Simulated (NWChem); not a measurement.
# Energy and gradient calculation, with input and output: SiN2H4BrCl

- system: SiN2H4BrCl
- method: PBE0/def2-SVP, RKS (NWChem 7.3.0)

The geometry comes from this level: PBE0-D4/def2-TZVP.

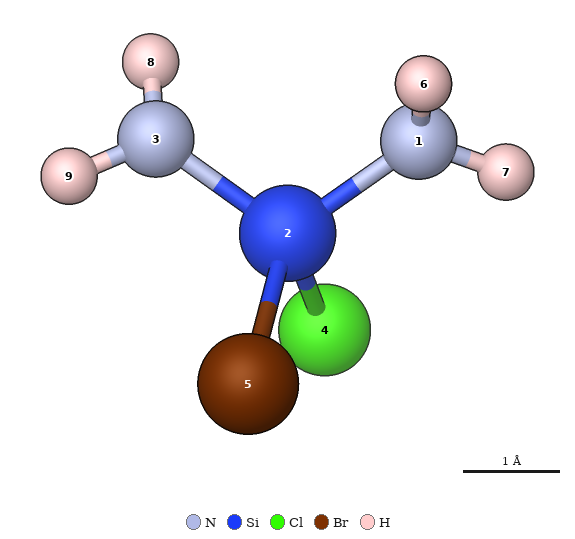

Fig. 1: The structure as given in the input (ball-and-stick view, seen at a tilt; atoms are numbered from 1 in the order of the input). Bond lengths as drawn: Br–Si 2.23 Å, Cl–Si 2.06 Å, H–N 1.01 Å and N–Si 1.69 Å.

### The input
```
START work
TITLE "BrClH4N2Si PBE0"
memory total 2200 mb

GEOMETRY units bohr noautosym nocenter noautoz
   N     -1.07997848     2.40184190    -0.88911614
   Si     0.45277838    -0.38720488    -0.61850736
   N     -0.05801459    -1.57168522     2.30130847
   Cl    -0.82675518    -2.50709965    -3.61221149
   Br     4.64362401    -0.27986844    -0.99494080
   H     -0.76099271     3.78020814     0.38474824
   H     -1.51990672     3.08989119    -2.60725513
   H     -1.83832557    -1.79127139     2.93965796
   H      1.15462266    -2.82211699     3.06400194
END

BASIS spherical bse
   * library def2-SVP
END

DFT
   xc pbe0
   grid fine
   convergence energy 1e-08
   iterations 100
   mulliken
   print low
END

TASK dft gradient
```

Command:
```bash
nwchem work.nw > work.out
```

### Output
```
Northwest Computational Chemistry Package (NWChem) 7.3.0
             --------------------------------------------------------

           Job information
           ---------------

    nwchem branch   = 7.3.0
    use scalapack   = T
    input           = work.nw
    prefix          = work.
    data base       = ./work.db
    status          = startup
    nproc           =        1

           Memory information
           ------------------

    heap     =     72089594 doubles =      550.0 Mbytes
    stack    =     72089599 doubles =      550.0 Mbytes
    global   =    144179200 doubles =     1100.0 Mbytes (distinct from heap & stack)
    total    =    288358393 doubles =     2200.0 Mbytes
    verify   = yes
    hardfail = no

           Directory information
           ---------------------

  0 permanent = .
  0 scratch   = .

                                NWChem Input Module
                                -------------------

                                  BrClH4N2Si PBE0
                                  ---------------

                             Geometry "geometry" -> ""
                             -------------------------

 Output coordinates in a.u. (scale by  1.000000000 to convert to a.u.)

  No.       Tag          Charge          X              Y              Z
 ---- ---------------- ---------- -------------- -------------- --------------
    1 N                    7.0000    -1.07997848     2.40184190    -0.88911614
    2 Si                  14.0000     0.45277838    -0.38720488    -0.61850736
    3 N                    7.0000    -0.05801459    -1.57168522     2.30130847
    4 Cl                  17.0000    -0.82675518    -2.50709965    -3.61221149
    5 Br                  35.0000     4.64362401    -0.27986844    -0.99494080
    6 H                    1.0000    -0.76099271     3.78020814     0.38474824
    7 H                    1.0000    -1.51990672     3.08989119    -2.60725513
    8 H                    1.0000    -1.83832557    -1.79127139     2.93965796
    9 H                    1.0000     1.15462266    -2.82211699     3.06400194

      Atomic Mass
      -----------

      N                 14.003070
      Si                27.976930
      Cl                34.968850
      Br                79.916500
      H                  1.007825

 Effective nuclear repulsion energy (a.u.)     525.3729402350

            Nuclear Dipole moment (a.u.)
            ----------------------------
        X                 Y               Z
 ---------------- ---------------- ----------------
   143.8803457800   -49.7691500600   -91.2231270500

            XYZ format geometry
            -------------------
     9
 geometry
 N                    -0.57150004     1.27100009    -0.47050003
 Si                    0.23960002    -0.20490001    -0.32730002
 N                    -0.03070000    -0.83170006     1.21780009
 Cl                   -0.43750003    -1.32670010    -1.91150014
 Br                    2.45730018    -0.14810001    -0.52650004
 H                    -0.40270003     2.00040014     0.20360002
 H                    -0.80430006     1.63510012    -1.37970010
 H                    -0.97280007    -0.94790007     1.55560011
 H                     0.61100004    -1.49340011     1.62140012

 ==============================================================================
                                internuclear distances
 ------------------------------------------------------------------------------
       center one      |      center two      | atomic units |       a.u.
 ------------------------------------------------------------------------------
    2 Si               |   1 N                |     3.19396  |     3.19396
    3 N                |   2 Si               |     3.19206  |     3.19206
    4 Cl               |   2 Si               |     3.88503  |     3.88503
    5 Br               |   2 Si               |     4.20909  |     4.20909
    6 H                |   1 N                |     1.90378  |     1.90378
    7 H                |   1 N                |     1.90235  |     1.90235
    8 H                |   3 N                |     1.90400  |     1.90400
    9 H                |   3 N                |     1.90152  |     1.90152
 ------------------------------------------------------------------------------
                         number of included internuclear distances:          8
 ==============================================================================

 ==============================================================================
                                 internuclear angles
 ------------------------------------------------------------------------------
        center 1       |       center 2       |       center 3       |  degrees
 ------------------------------------------------------------------------------
    2 Si               |   1 N                |   6 H                |   119.68
    2 Si               |   1 N                |   7 H                |   120.22
    6 H                |   1 N                |   7 H                |   112.41
    1 N                |   2 Si               |   3 N                |   108.95
    1 N                |   2 Si               |   4 Cl               |   104.66
    1 N                |   2 Si               |   5 Br               |   116.61
    3 N                |   2 Si               |   4 Cl               |   116.72
    3 N                |   2 Si               |   5 Br               |   104.51
    4 Cl               |   2 Si               |   5 Br               |   105.84
    2 Si               |   3 N                |   8 H                |   119.94
    2 Si               |   3 N                |   9 H                |   120.59
    8 H                |   3 N                |   9 H                |   112.70
 ------------------------------------------------------------------------------
                            number of included internuclear angles:         12
 ==============================================================================

 Summary of "ao basis" -> "" (spherical)
 ------------------------------------------------------------------------------
       Tag                 Description            Shells   Functions and Types
 ---------------- ------------------------------  ------  ---------------------
 *                          def2-SVP                  on all atoms

                                 NWChem DFT Module
                                 -----------------

                                  BrClH4N2Si PBE0

                      Basis "ao basis" -> "ao basis" (spherical)
                      -----
  [basis functions not shown]

 Summary of "ao basis" -> "ao basis" (spherical)
 ------------------------------------------------------------------------------
       Tag                 Description            Shells   Functions and Types
 ---------------- ------------------------------  ------  ---------------------
 N                          def2-SVP                 6       14   3s2p1d
 Si                         def2-SVP                 8       18   4s3p1d
 Cl                         def2-SVP                 8       18   4s3p1d
 Br                         def2-SVP                12       32   5s4p3d
 H                          def2-SVP                 3        5   2s1p

  Caching 1-el integrals
   Time after variat. SCF:      0.8

     ---------------------------------------------
      Total Density - Mulliken Population Analysis
     ---------------------------------------------

    Atom       Charge   Shell Charges
 -----------   ------   -------------------------------------------------------
    1 N    7     7.73   1.99  1.03  0.43  2.61  1.67  0.01
    2 Si  14    12.70   2.00  1.99  0.85  0.03  5.93  0.89  0.65  0.37
    3 N    7     7.73   1.99  1.03  0.43  2.61  1.67  0.01
    4 Cl  17    17.41   2.00  1.99  1.22  0.72  5.94  2.16  3.36  0.01
    5 Br  35    35.43   2.00  2.00  2.00  1.36  0.59  6.00  5.99  2.39  3.09  8.23  1.73  0.06
    6 H    1     0.75   0.59  0.12  0.05
    7 H    1     0.75   0.59  0.12  0.05
    8 H    1     0.75   0.59  0.12  0.05
    9 H    1     0.75   0.59  0.12  0.05
   Time prior to 1st pass:      0.8

           Memory utilization after 1st SCF pass:
           Heap Space remaining (MW):       35.22            35223298
          Stack Space remaining (MW):       72.09            72088772

   convergence    iter        energy       DeltaE   RMS-Dens  Diis-err    time
 ---------------- ----- ----------------- --------- --------- ---------  ------
 d= 0,ls=0.0,diis     1  -3434.5279004106 -3.96D+03  9.56D-03  7.20D-01     3.7
 d= 0,ls=0.0,diis     2  -3434.5312084122 -3.31D-03  5.44D-03  6.24D-01     6.3
 d= 0,ls=0.0,diis     3  -3434.6014362491 -7.02D-02  9.59D-04  2.52D-02     9.2
 d= 0,ls=0.0,diis     4  -3434.6043604236 -2.92D-03  2.51D-04  1.06D-03    12.0
 d= 0,ls=0.0,diis     5  -3434.6044523483 -9.19D-05  7.70D-05  9.85D-05    14.9
  Resetting Diis
 d= 0,ls=0.0,diis     6  -3434.6044645298 -1.22D-05  1.35D-05  3.03D-06    17.8
 d= 0,ls=0.0,diis     7  -3434.6044649009 -3.71D-07  4.63D-06  1.19D-07    20.6
 d= 0,ls=0.0,diis     8  -3434.6044649030 -2.10D-09  2.36D-06  9.13D-08    23.4

         Total DFT energy =    -3434.604464902971
      One electron energy =    -5818.697087585194
           Coulomb energy =     2014.042689153406
    Exchange-Corr. energy =     -155.323006706182
 Nuclear repulsion energy =      525.372940234999

 Numeric. integr. density =       83.999999334822

     Total iterative time =     22.7s

     ---------------------------------------------
      Total Density - Mulliken Population Analysis
     ---------------------------------------------

    Atom       Charge   Shell Charges
 -----------   ------   -------------------------------------------------------
    1 N    7     7.36   1.99  0.97  0.43  2.47  1.49  0.01
    2 Si  14    13.31   2.00  1.98  0.98 -0.06  5.93  1.21  0.76  0.52
    3 N    7     7.36   1.99  0.97  0.42  2.47  1.50  0.01
    4 Cl  17    17.27   2.00  1.99  1.25  0.71  5.93  2.15  3.22  0.02
    5 Br  35    35.29   2.00  2.00  1.99  1.43  0.54  6.00  5.98  2.38  2.96  8.20  1.74  0.09
    6 H    1     0.85   0.71  0.10  0.05
    7 H    1     0.85   0.70  0.10  0.05
    8 H    1     0.85   0.70  0.10  0.05
    9 H    1     0.85   0.70  0.10  0.05

     -------------------------------------------
      Total Density - Lowdin Population Analysis
     -------------------------------------------

    Atom       Charge   Shell Charges
 -----------   ------   -------------------------------------------------------
    1 N    7     7.21   1.97  0.70  0.43  2.26  1.82  0.02
    2 Si  14    13.70   2.00  1.92  0.61  0.28  5.81  1.23  1.05  0.80
    3 N    7     7.21   1.97  0.70  0.43  2.27  1.82  0.02
    4 Cl  17    17.07   2.00  1.96  1.04  0.79  5.82  2.27  3.17  0.02
    5 Br  35    35.12   2.00  2.00  1.96  1.13  0.74  5.99  5.81  2.48  2.97  7.84  2.03  0.16
    6 H    1     0.92   0.59  0.20  0.13
    7 H    1     0.92   0.59  0.20  0.13
    8 H    1     0.92   0.59  0.20  0.13
    9 H    1     0.92   0.59  0.20  0.13

                         DFT ENERGY GRADIENTS

    atom               coordinates                        gradient
                 x          y          z           x          y          z
   1 N      -1.079978   2.401842  -0.889116    0.003013  -0.000823  -0.000146
   2 Si      0.452778  -0.387205  -0.618507   -0.003612   0.000105   0.000664
   3 N      -0.058015  -1.571685   2.301308   -0.000774  -0.000941  -0.002654
   4 Cl     -0.826755  -2.507100  -3.612211    0.002115   0.003941   0.005289
   5 Br      4.643624  -0.279868  -0.994941   -0.003412  -0.000078   0.000447
   6 H      -0.760993   3.780208   0.384748   -0.000770  -0.004450  -0.004061
   7 H      -1.519907   3.089891  -2.607255    0.001576  -0.002371   0.005346
   8 H      -1.838326  -1.791271   2.939658    0.005643   0.000561  -0.002170
   9 H       1.154623  -2.822117   3.064002   -0.003779   0.004057  -0.002715

 Task  times  cpu:       34.5s     wall:       34.5s
 Total times  cpu:       34.6s     wall:       34.6s
```

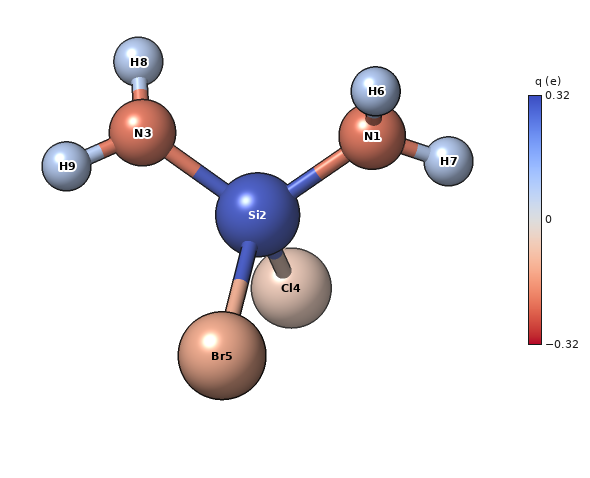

Fig. 2: Löwdin charges, as the colour of each atom (ball-and-stick view, seen on its broad side; atoms are numbered from 1 in the order of the input). By element: N −0.21, Si +0.30, Cl −0.07, Br −0.12 and H +0.08 e.

### Summary

```tsv
quantity	value
outcome	converged
total energy	−3434.604465 hartree
largest force	0.356 eV/Å
hardware	1 thread of Intel Xeon @ 2.90GHz (Ice Lake), 16 GiB of memory available, shared host
wall time	35 s
peak memory	0.13 GiB
```
